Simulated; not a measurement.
# Band structure of PdS₂ by PBE and HSE06

A single layer of PdS₂ with a hexagonal cell, 2.5 Å from its lowest to its highest nuclei, a = 3.554 Å in the plane. The same cell and path were run with PBE and HSE06. Each set has its zero at its own valence-band top.

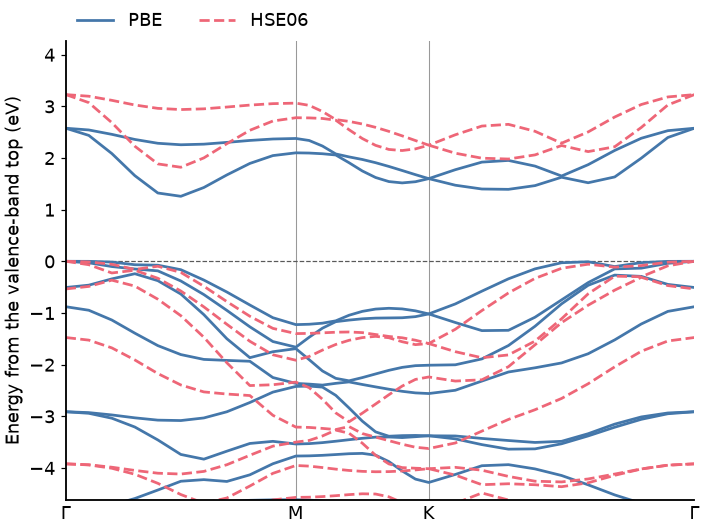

```
functional  gap on the path (eV)  smallest vertical gap (eV)  valence top                               conduction bottom
       PBE                  1.26                        1.40            Γ  between Γ and M (about 50 % of the way from Γ)
     HSE06                  1.82                        1.98            Γ  between Γ and M (about 50 % of the way from Γ)
```

HSE06 gives the widest gap on this path, 1.82 eV, and PBE the narrowest, 1.26 eV: 0.56 eV apart. Both band edges stay at the same points. Spin–orbit coupling isn't included.

Values given without a source come from calculations.

Run times and hardware (SCF and bands, PdS2, 3 atoms, cutoff 420 eV), all on 8 threads of Intel Xeon at 2.70GHz, shared host:

| level | k-mesh | wall time |
| --- | --- | --- |
| PBE | 12×12×1 | 32 s |
| HSE06 | 6×6×1 | 2.5 min |
